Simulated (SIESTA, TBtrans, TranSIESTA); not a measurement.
# Transport through Al chain with one bond drawn out by 0.3 Å, first of a series

Aim: the trend of the conductance over a series that starts from Al chain with one bond drawn out by 0.3 Å. The current runs along the third cell vector; the first and last atoms are layers of the leads.

Main program and level: SIESTA 5.4.2, TranSIESTA 5.4.2 and TBtrans 5.4.2; PBE, numerical atomic orbitals (DZP), PseudoDojo norm-conserving files converted to PSML; Green functions with half-infinite leads, in the first sound run; inputs show where later runs differ.

## 1. The starting structure

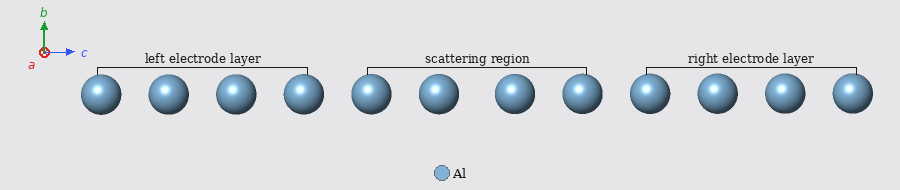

Start, viewed from the side, with the c axis across the page; aluminium light blue.

The cell holds 12 atoms: 12 Al. Its edges and angles: a = 9.000 Å, b = 9.000 Å, c = 29.100 Å, α = 90.0°, β = 90.0°, γ = 90.0°. Regions: left electrode layer, 4 atoms (4 Al); scattering region, 4 atoms (4 Al); right electrode layer, 4 atoms (4 Al). Vacuum lies along a and b. The structure's axis is c.

Coordinates:

```
Al
1.0
     9.00000    0.00000    0.00000
     0.00000    9.00000    0.00000
     0.00000    0.00000   29.10000
Al
12
Direct
  0.50000 0.50000 0.04124
  0.50000 0.50000 0.12371
  0.50000 0.50000 0.20619
  0.50000 0.50000 0.28866
  0.50000 0.50000 0.37113
  0.50000 0.50000 0.45361
  0.50000 0.50000 0.54639
  0.50000 0.50000 0.62887
  0.50000 0.50000 0.71134
  0.50000 0.50000 0.79381
  0.50000 0.50000 0.87629
  0.50000 0.50000 0.95876
```

## 2. One principal layer of the lead

The half-infinite leads enter through self-energies, which come from the Hamiltonian of one bulk principal layer. This run also gives the lead's Fermi level, to which the junction is matched.

The input, ELEC.fdf:

```
SystemLabel ELEC
NumberOfAtoms 4
NumberOfSpecies 1
%block ChemicalSpeciesLabel
  1 13 Al
%endblock ChemicalSpeciesLabel
LatticeConstant 1.0 Ang
%block LatticeVectors
  9.000000 0.000000 0.000000
  0.000000 9.000000 0.000000
  0.000000 0.000000 9.600000
%endblock LatticeVectors
AtomicCoordinatesFormat Ang
%block AtomicCoordinatesAndAtomicSpecies
  4.500000 4.500000 1.200000 1
  4.500000 4.500000 3.600000 1
  4.500000 4.500000 6.000000 1
  4.500000 4.500000 8.400000 1
%endblock AtomicCoordinatesAndAtomicSpecies
XC.Functional GGA
XC.Authors PBE
PAO.BasisSize DZP
PAO.EnergyShift 0.01 Ry
PAO.SplitNorm 0.15
Mesh.Cutoff 250 Ry
ElectronicTemperature 300 K
Spin non-polarized
MaxSCFIterations 200
SCF.MustConverge true
SCF.DM.Tolerance 0.0001
SCF.H.Tolerance 0.001 eV
SCF.Mixer.Method Pulay
SCF.Mixer.Weight 0.1
SCF.Mixer.History 10
WriteMullikenPop 1
%block kgrid.MonkhorstPack
  1 0 0 0.0
  0 1 0 0.0
  0 0 32 0.0
%endblock kgrid.MonkhorstPack
Diag.ParallelOverK true
TS.HS.Save true
TS.DE.Save true
```

Run with:

```sh
> OMP_NUM_THREADS=1 mpirun -n 4 siesta ELEC.fdf > s0.lead.out
```

The program printed:

```text
[set-up: chosen lines alone; mixer, timer, moment and ruler lines and repeats of a warning are left out throughout]
                           *  WELCOME TO SIESTA  *
reinit: Reading from file ELEC.fdf
reinit: System Label: ELEC
%block PAO.Basis                 # Define Basis set
# WARNING: This information might be incomplete!
Al                    2                    # Species label, number of l-shells
 n=3   0   2                         # n, l, Nzeta
   6.130      4.449
   1.000      1.000
 n=3   1   2 P   1                   # n, l, Nzeta, Polarization, NzetaPol
   7.969      5.883
   1.000      1.000
%endblock PAO.Basis
siesta: System type = chain
initatomlists: Number of atoms, orbitals, and projectors:      4    52    72
redata: Spin configuration                          = none
redata: Mesh Cutoff                                 =   250.0000 Ry
redata: Max. number of SCF Iter                     =      200
Total number of electrons:    12.000000
siesta: k-grid: Number of k-points = 17
Attempting to read DM from file... Failed...
InitMesh: MESH = 90 x 90 x 96 = 777600
InitMesh: Mesh cutoff (required, used) =   250.000   276.377 Ry
[...]
iscf     Eharris(eV)        E_KS(eV)     FreeEng(eV)     dDmax    Ef(eV) dHmax(eV)
   scf:    1     -243.498079     -243.576316     -243.588096  1.621059 -3.955039  0.448351
   scf:    2     -243.589291     -243.582865     -243.594641  0.003468 -3.941407  0.379832
   scf:    3     -243.617365     -243.601902     -243.613660  0.018728 -3.873696  0.027451
   scf:    4     -243.603066     -243.602528     -243.614285  0.003352 -3.914927  0.012426
   scf:    5     -243.602540     -243.602535     -243.614291  0.000445 -3.909410  0.000601
   scf:    6     -243.602535     -243.602535     -243.614291  0.000073 -3.908978  0.000008
SCF Convergence by DM+H criterion
max |DM_out - DM_in|         :     0.0000731563
max |H_out - H_in|      (eV) :     0.0000080194
SCF cycle converged after 6 iterations
[...]
siesta: E_KS(eV) =             -243.6025
[...]
Max    0.000000    constrained
[...]
siesta: Final energy (eV):
siesta:  Band Struct. =     -83.016510
siesta:       Kinetic =      80.159654
siesta:       Hartree =     146.834328
siesta:         Edftu =       0.000000
siesta:       Eso     =       0.000000
siesta:    Ext. field =       0.000000
siesta:         Exch. =     -94.309388
siesta:         Corr. =     -12.660228
siesta:     Bulk bias =       0.000000
siesta:   Exch.-corr. =    -106.969617
siesta:  Ion-electron =    -353.886430
siesta:       Ion-ion =      -9.740470
siesta:       Ekinion =       0.000000
siesta: D3 dispersion =       0.000000
siesta:         Total =    -243.602535
siesta:         Fermi =      -3.908978
[...]
WARNING: BASIS_ENTHALPY and BASIS_HARRIS_ENTHALPY files are deprecated. They will be removed in future releases.
[...]
Mulliken Atomic Populations:
Atom #   charge [q] valence [e]  Species
     1     0.000000    3.000000  Al
     2     0.000000    3.000000  Al
     3    -0.000000    3.000000  Al
     4    -0.000000    3.000000  Al
--------------------
 Total    -0.000000
[...]
Job completed
Job completed
```

The job ended after 2.8 s (4 MPI ranks of Arm Neoverse V2, shared host; peak memory 0.73 GiB).

Numbers from this step:

```
free energy                                    : -243.6143 eV
Fermi energy                                   : -3.909 eV
orbitals                                       : 52
largest coupling past the next principal layer : 0 eV
```

SIESTA lists orbital radii in bohr. The longest on the lead's atoms, 7.97 bohr, is 4.22 Å, so two such orbitals overlap up to 8.43 Å; the nearest atoms of layers two apart are 12.00 Å apart. The projectors of the pseudopotentials let the Hamiltonian reach a little farther than the overlap.

The open system couples each principal layer to its neighbours alone. The stored Hamiltonian has no element past the next layer.

## 3. The junction at zero bias, case stretch 0.3 Å

This step: PBE, numerical atomic orbitals (DZP), PseudoDojo norm-conserving files converted to PSML; open system by non-equilibrium Green functions (TranSIESTA 5.4.2).

The scattering region is made self-consistent with the leads attached; the density comes from a contour in the complex plane, and the charge is free to flow in or out.

The input, DEV.fdf:

```
SystemLabel DEV
NumberOfAtoms 12
NumberOfSpecies 1
%block ChemicalSpeciesLabel
  1 13 Al
%endblock ChemicalSpeciesLabel
LatticeConstant 1.0 Ang
%block LatticeVectors
  9.000000 0.000000 0.000000
  0.000000 9.000000 0.000000
  0.000000 0.000000 29.100000
%endblock LatticeVectors
AtomicCoordinatesFormat Ang
%block AtomicCoordinatesAndAtomicSpecies
  4.500000 4.500000 1.200000 1
  4.500000 4.500000 3.600000 1
  4.500000 4.500000 6.000000 1
  4.500000 4.500000 8.400000 1
  4.500000 4.500000 10.800000 1
  4.500000 4.500000 13.200000 1
  4.500000 4.500000 15.900000 1
  4.500000 4.500000 18.300000 1
  4.500000 4.500000 20.700000 1
  4.500000 4.500000 23.100000 1
  4.500000 4.500000 25.500000 1
  4.500000 4.500000 27.900000 1
%endblock AtomicCoordinatesAndAtomicSpecies
XC.Functional GGA
XC.Authors PBE
PAO.BasisSize DZP
PAO.EnergyShift 0.01 Ry
PAO.SplitNorm 0.15
Mesh.Cutoff 250 Ry
ElectronicTemperature 300 K
Spin non-polarized
MaxSCFIterations 200
SCF.MustConverge true
SCF.DM.Tolerance 0.002
SCF.H.Tolerance 0.03 eV
TS.SCF.DM.Tolerance 0.0001
TS.SCF.H.Tolerance 2.205e-04 Ry
SCF.Mixer.Method Pulay
SCF.Mixer.Weight 0.1
SCF.Mixer.History 10
WriteMullikenPop 1
%block kgrid.MonkhorstPack
  1 0 0 0.0
  0 1 0 0.0
  0 0 6 0.0
%endblock kgrid.MonkhorstPack
%block TS.Elecs
  Left
  Right
%endblock TS.Elecs
%block TS.Elec.Left
  HS ELEC.TSHS
  DM-init bulk
  chemical-potential Left
  semi-inf-direction -A3
  electrode-position 1
  bulk true
  Eta 0.0001 eV
  Out-of-core true
  tbt.Out-of-core false
%endblock TS.Elec.Left
%block TS.Elec.Right
  HS ELEC.TSHS
  DM-init bulk
  chemical-potential Right
  semi-inf-direction +A3
  electrode-position end -1
  bulk true
  Eta 0.0001 eV
  Out-of-core true
  tbt.Out-of-core false
%endblock TS.Elec.Right
%block TS.ChemPots
  Left
  Right
%endblock TS.ChemPots
%block TS.ChemPot.Left
  mu V/2
  contour.eq
    begin
      C-Left
      T-Left
    end
%endblock TS.ChemPot.Left
%block TS.Contour.C-Left
  part circle
  from -30.0 eV + V/2 to -10 kT + V/2
  points 25
  method g-legendre
%endblock TS.Contour.C-Left
%block TS.Contour.T-Left
  part tail
  from prev to inf
  points 10
  method g-fermi
%endblock TS.Contour.T-Left
%block TS.ChemPot.Right
  mu -V/2
  contour.eq
    begin
      C-Right
      T-Right
    end
%endblock TS.ChemPot.Right
%block TS.Contour.C-Right
  part circle
  from -30.0 eV - V/2 to -10 kT - V/2
  points 25
  method g-legendre
%endblock TS.Contour.C-Right
%block TS.Contour.T-Right
  part tail
  from prev to inf
  points 10
  method g-fermi
%endblock TS.Contour.T-Right
TS.Elecs.Neglect.Principal true
TS.Contours.Eq.Pole 2.5 eV
%block TS.Contours.nEq
  neq
%endblock TS.Contours.nEq
%block TS.Contour.nEq.neq
  part line
  from -|V|/2 - 5 kT to |V|/2 + 5 kT
  delta 0.02 eV
  method mid-rule
%endblock TS.Contour.nEq.neq
SaveElectrostaticPotential true
DM.UseSaveDM true
SolutionMethod transiesta
TS.Voltage 0 eV
TS.SCF.dQ.Converge false
TS.Contours.nEq.Eta 0.005 eV
```

Run with:

```sh
> OMP_NUM_THREADS=1 mpirun -n 4 siesta DEV.fdf > s0.scf0.out
```

The program printed:

```text
[set-up: chosen lines alone; mixer, timer, moment and ruler lines and repeats of a warning are left out throughout]
                           *  WELCOME TO SIESTA  *
reinit: Reading from file DEV.fdf
reinit: System Label: DEV
# WARNING: This information might be incomplete!
siesta: System type = chain
initatomlists: Number of atoms, orbitals, and projectors:     12   156   216
redata: Spin configuration                          = none
redata: Mesh Cutoff                                 =   250.0000 Ry
redata: Max. number of SCF Iter                     =      200
Total number of electrons:    36.000000
siesta: k-grid: Number of k-points = 4
ts: Voltage                                         =    0.0000 Volts
ts: Electronic temperature                          =  300.000000 K
ts: Solution method                                 =    BTD
ts:           >> Electrodes <<
ts: >> Left
ts:   Semi-infinite direction for electrode         = negative wrt. E3
ts:   Chemical shift                                =    0.000000 eV
ts:   Electronic temperature                        =  300.000000 K
ts:   Bulk H, S in electrode region                 =    T
ts: >> Right
ts:   Semi-infinite direction for electrode         = positive wrt. E3
ts:   Chemical shift                                =    0.000000 eV
ts:   Electronic temperature                        =  300.000000 K
ts:   Bulk H, S in electrode region                 =    T
ts:            >> Residual contour <<
ts:    Number of poles                              =   16
ts:          >> Equilibrium contour <<
 Left principal cell is perfect!
 Right principal cell is perfect!
Attempting to read DM, EDM from TSDE file... Failed...
Attempting to read DM from file... Failed...
transiesta: Initialization run using siesta
InitMesh: MESH = 90 x 90 x 288 = 2332800
InitMesh: Mesh cutoff (required, used) =   250.000   270.708 Ry
[...]
iscf     Eharris(eV)        E_KS(eV)     FreeEng(eV)     dDmax    Ef(eV) dHmax(eV)
   scf:    1     -724.569030     -728.549572     -728.572501  1.625913 -3.909163  6.875636
   scf:    2     -700.159416     -722.367955     -722.405848  0.162808 -4.111302 15.197621
   scf:    3     -731.476480     -730.470440     -730.507531  0.067293 -3.963545  1.202050
   scf:    4     -730.584470     -730.559277     -730.595484  0.013150 -3.961040  0.594196
   scf:    5     -730.585025     -730.573325     -730.609295  0.002829 -3.956219  0.553805
   scf:    6     -730.611591     -730.598396     -730.634421  0.006590 -3.947870  0.104525
   scf:    7     -730.603131     -730.604953     -730.640813  0.007379 -3.965704  0.203951
   scf:    8     -730.602555     -730.603790     -730.639633  0.000330 -3.966025  0.238995
   scf:    9     -730.570048     -730.589448     -730.625151  0.002342 -3.997616  0.571684
   scf:   10     -730.607418     -730.609170     -730.645217  0.005933 -3.999822  0.060739
   scf:   11     -730.609596     -730.609439     -730.645451  0.000536 -4.001586  0.024166
SCF Convergence by DM+H criterion
max |DM_out - DM_in|         :     0.0005358488
max |H_out - H_in|      (eV) :     0.0241663455
SCF cycle converged after 11 iterations
[...]
*  WELCOME TO TRANSIESTA  *
[...]
transiesta: Initializing bulk DM in electrodes.
[...]
transiesta: Charge distribution, target =     36.00000
Total charge                  [Q]  :     35.99792
Device                        [D]  :     10.69143
Left                          [E1] :    10.71247
Left                 / device [C1] :     1.29702
Right                         [E2] :    10.71247
Right                / device [C2] :     1.29700
Other                         [O]  :      1.28753
Excess charge                [dQ]  : -2.08016E-03
ts-q:         D        E1        C1        E2        C2         dQ
ts-q:    10.816    10.712     1.314    10.712     1.315  0.158E+00
[...]
iscf     Eharris(eV)        E_KS(eV)     FreeEng(eV)     dDmax    Ef(eV) dHmax(eV)
ts-scf:    1     -977.548004     -977.052713     -977.052713  0.008822 -4.001586  1.039106
ts-q:    10.062    10.712     1.260    10.712     1.254 -0.711E+00
ts-scf:    2     -964.533771     -972.002920     -972.002920  0.048889 -4.001586  4.092122
ts-q:    10.681    10.712     1.312    10.712     1.311  0.155E-01
ts-scf:    3     -980.373554     -976.491237     -976.491237  0.046016 -4.001586  0.098416
ts-q:    10.678    10.712     1.309    10.712     1.310  0.100E-01
ts-scf:    4     -976.404215     -976.448110     -976.448110  0.001960 -4.001586  0.077009
ts-q:    10.678    10.712     1.310    10.712     1.309  0.903E-02
ts-scf:    5     -976.440366     -976.444327     -976.444327  0.000719 -4.001586  0.054666
ts-q:    10.672    10.712     1.308    10.712     1.308  0.813E-03
ts-scf:    6     -976.406293     -976.425841     -976.425841  0.001515 -4.001586  0.022427
ts-q:    10.689    10.712     1.307    10.712     1.308  0.168E-01
ts-scf:    7     -976.569386     -976.497252     -976.497252  0.002077 -4.001586  0.097824
ts-q:    10.656    10.712     1.306    10.712     1.305 -0.208E-01
ts-scf:    8     -976.087561     -976.296215     -976.296215  0.003116 -4.001586  0.126274
ts-q:    10.652    10.712     1.306    10.712     1.305 -0.244E-01
ts-scf:    9     -976.258040     -976.277434     -976.277434  0.000594 -4.001586  0.147247
ts-q:    10.676    10.712     1.307    10.712     1.307  0.251E-02
ts-scf:   10     -976.573392     -976.424475     -976.424475  0.002372 -4.001586  0.009666
ts-q:    10.674    10.712     1.307    10.712     1.307 -0.789E-04
ts-scf:   11     -976.389563     -976.407164     -976.407164  0.000415 -4.001586  0.004949
ts-q:    10.674    10.712     1.307    10.712     1.307  0.855E-03
ts-scf:   12     -976.422489     -976.414778     -976.414778  0.000221 -4.001586  0.000570
ts-q:    10.674    10.712     1.307    10.712     1.307  0.842E-03
ts-scf:   13     -976.414568     -976.414673     -976.414673  0.000007 -4.001586  0.000556
SCF Convergence by DM+H criterion
max |DM_out - DM_in|         :     0.0000072345
max |H_out - H_in|      (eV) :     0.0005559035
     Q(TS) - Q(dev)          :     0.0008422992
SCF cycle converged after 13 iterations
[...]
siesta: E_KS(eV) =             -730.6085
[...]
Max    1.603168    constrained
[...]
Max    1.603168    constrained
[...]
transiesta: Charge distribution, target =     36.00000
Total charge                  [Q]  :     36.00084
Device                        [D]  :     10.67415
Left                          [E1] :    10.71247
Left                 / device [C1] :     1.30711
Right                         [E2] :    10.71247
Right                / device [C2] :     1.30711
Other                         [O]  :      1.28753
Excess charge                [dQ]  :  8.42299E-04
[...]
siesta: Final energy (eV):
siesta:  Band Struct. =    -252.125009
siesta:       Kinetic =     238.951750
siesta:       Hartree =     431.763269
siesta:         Edftu =       0.000000
siesta:       Eso     =       0.000000
siesta:    Ext. field =       0.000000
siesta:         Exch. =    -282.006424
siesta:         Corr. =     -37.857396
siesta:     Bulk bias =       0.000000
siesta:   Exch.-corr. =    -319.863820
siesta:  Ion-electron =   -1047.015995
siesta:       Ion-ion =     -34.443654
siesta:       Ekinion =       0.000000
siesta: D3 dispersion =       0.000000
siesta:         Total =    -730.608451
ts:         E-dN  =       0.000000
ts:     Band Stru =     -95.639937
ts:       Kinetic =      84.165956
ts:      Ion-elec =   -1138.036424
ts:         Total =    -976.414673
siesta:         Fermi =      -4.001586
siesta: Atomic forces (eV/Ang):
siesta:      1    0.000000   -0.000000   -0.000045
siesta:      2    0.000000    0.000000   -0.000607
siesta:      3   -0.000000   -0.000000    0.023035
siesta:      4   -0.000000    0.000000   -0.004306
siesta:      5   -0.000000    0.000000   -0.094091
siesta:      6    0.000000   -0.000000    1.603103
siesta:      7   -0.000000    0.000000   -1.603168
siesta:      8   -0.000000   -0.000000    0.094064
siesta:      9    0.000000   -0.000000    0.004310
siesta:     10    0.000000    0.000000   -0.022999
siesta:     11    0.000000    0.000000    0.000634
siesta:     12   -0.000000    0.000000    0.000070
siesta: ----------------------------------------
siesta:    Tot    0.000000    0.000000    0.000000
[...]
WARNING: BASIS_ENTHALPY and BASIS_HARRIS_ENTHALPY files are deprecated. They will be removed in future releases.
[...]
Mulliken Atomic Populations:
Atom #   charge [q] valence [e]  Species
     1     0.000000    3.000000  Al
     2    -0.000000    3.000000  Al
     3    -0.000502    3.000502  Al
     4    -0.009287    3.009287  Al
     5     0.002527    2.997473  Al
     6     0.006848    2.993152  Al
     7     0.006845    2.993155  Al
     8     0.002517    2.997483  Al
     9    -0.009288    3.009288  Al
    10    -0.000502    3.000502  Al
    11    -0.000000    3.000000  Al
    12    -0.000000    3.000000  Al
--------------------
 Total    -0.000842
[...]
dhscf: Vacuum level (max, mean) =   -0.089795   -0.113261 eV
[...]
Job completed
Job completed
```

The job ended after 18 s (4 MPI ranks; peak memory 1 GiB).

Numbers from this step:

- orbitals: 156
- excess charge of the open region: 8.42e-4 e

The open region is not held to a fixed charge; it ends 8.4e-4 electron over neutrality, which is small. The largest force on an atom between the electrode layers and over 3 Å from them is 1.6 eV/Å, so this geometry lies well off its minimum at this level.

(Part 1 of 5 ends here.)

[Logs are printed without paths, hosts, clocks, repeated set-up lines and the standing remarks that a program may print on its own settings, such as how far it seeks lower states.]

[Hosts, paths, dates, database ids (printed as entryN), source tags and the programs' standing remarks are cut or masked in the printed files.]

[The hand estimate by Mott's formula is printed only where it lies within 25 % of the full integral.]
